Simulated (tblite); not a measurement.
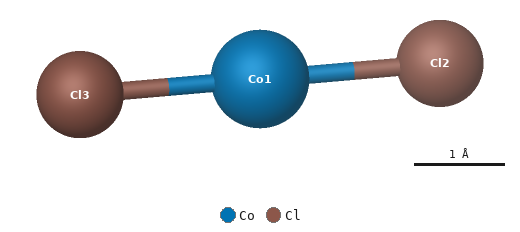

Fig. 1: The structure as given in the input (ball-and-stick view, seen at a tilt; atoms are numbered from 1 in the order of the input). Sticks mark near contacts. Bond lengths as drawn: Cl–Co 2.05 Å.

Frequency calculation of CoCl$_{2}$ (charge −1)

CoCl$_{2}$, charge −1, multiplicity 3, computed with GFN2-xTB harmonic vibrations, gas phase (tblite 0.8.0).

## Log
```
mode    cm-1     km/mol
  1      82.1     12.07
  2      82.1     12.09
  3     272.9      0.00
  4     363.4     91.62
ZPE 4.788  H(298)-E 19.610  G(298)-E -66.294 kJ/mol  S 288.12 J/(mol K)
```

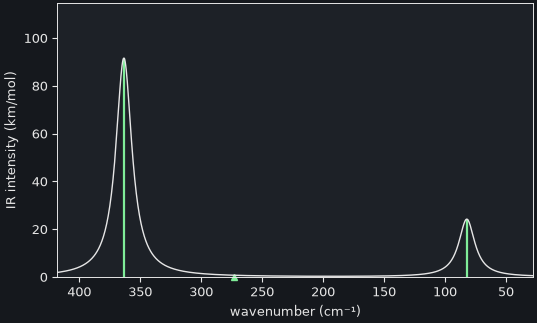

Fig. 2: Harmonic infrared spectrum, unscaled: sticks (degenerate modes added up, dark ones marked on the axis) with a Lorentzian envelope of 16 cm⁻¹ full width, scaled to the tallest stick. 4 modes from 82 to 363 cm⁻¹, none imaginary. The strongest line is at 363 cm⁻¹ (92 km/mol). All modes, in cm⁻¹ (km/mol): 82 (12.1), 82 (12.1), 273 (0.0), 363 (92).

This output came from the following input.

## The input
```
{"job": {"kind": "ir", "xc": "GFN2-xTB", "basis": "xTB"}, "charge": -1, "multiplicity": 3}
Co     0.015289    -0.003375    -0.016445
Cl    -0.031838    -0.007929     2.034011
Cl     0.062504     0.001146    -2.067770
```

The first line tells a small driver script what to run in tblite; the rest is the geometry in Å.

Run as:
```bash
OMP_NUM_THREADS=1 python <driver script> task.json out
```

## Key numbers

```json
{"quantity": "outcome", "value": "converged"}
{"quantity": "total energy", "value": "−354.5864 eV"}
{"quantity": "zero-point energy", "value": "1.1440 kcal/mol"}
{"quantity": "hardware", "value": "1 CPU thread, shared host"}
{"quantity": "peak memory", "value": "0.36 GiB"}
```

Time and hardware: the GFN2-xTB harmonic vibrations run behind this (3 atoms in its input) took 0.11 s of wall time on one thread of Arm Neoverse N1. The machine was shared, so the time is rough.
